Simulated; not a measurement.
# Where O sits on Ta(110)

O atoms on one face of a Ta(110) slab of four planes, one for every four atoms of the outermost plane. The atoms were relaxed with RPBE. Deeper planes are drawn paler.

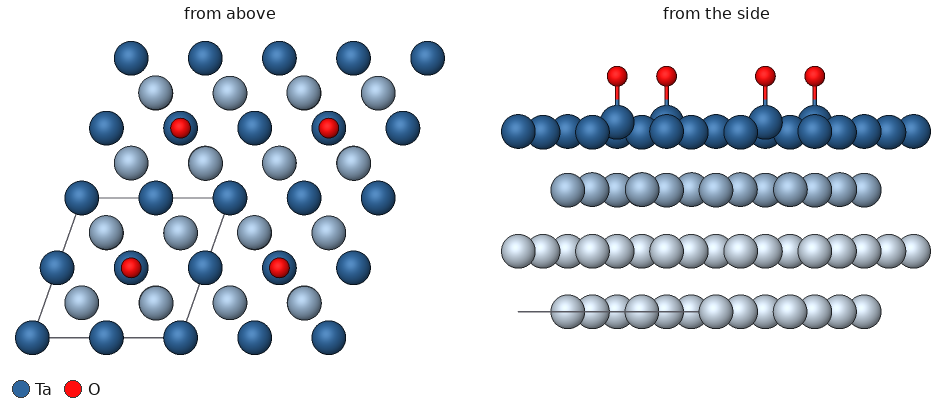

Each O sits on top of one atom, 2.07 Å above the outermost plane of Ta, with O–Ta distances of 1.78 Å. Whether another site would be lower in energy isn't told by this run.

Measured cost: 6.6 min on 4 threads of Arm Neoverse V2, shared host (relaxation of atoms and DOS, RPBE, Ta16O, 17 atoms, k-mesh 6×6×1, cutoff 420 eV).
